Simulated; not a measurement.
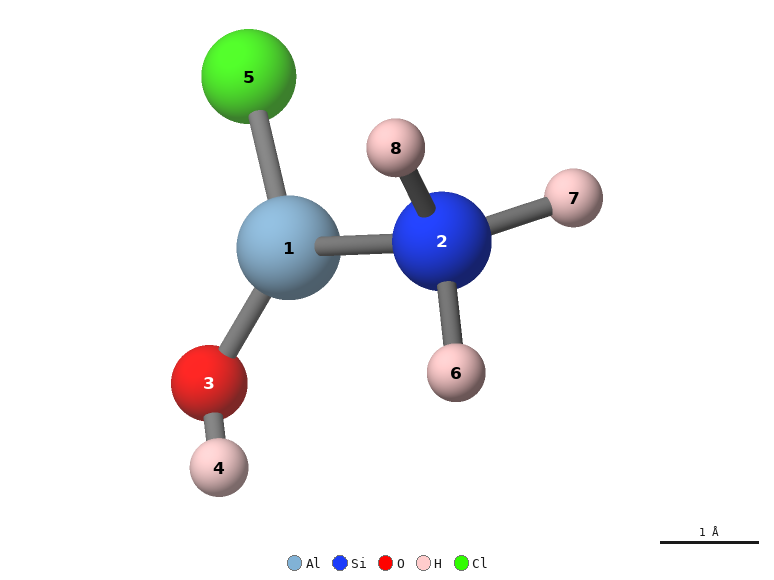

Numbered structure. The computed structure is the end point of a PBE0-D4/def2-TZVP optimisation.

List the bonds and their lengths.

| bond | length (Å) |
| --- | --- |
| Al1–Si2 | 2.439 |
| Al1–O3 | 1.689 |
| Al1–Cl5 | 2.093 |
| Si2–H6 | 1.490 |
| Si2–H7 | 1.489 |
| Si2–H8 | 1.489 |
| O3–H4 | 0.956 |

Time and hardware: the PBE0-D4/def2-TZVP run behind this (8 atoms in its input) took 28 s of wall time on 4 threads of Arm Neoverse V2. The host was shared, and the program was a development build.
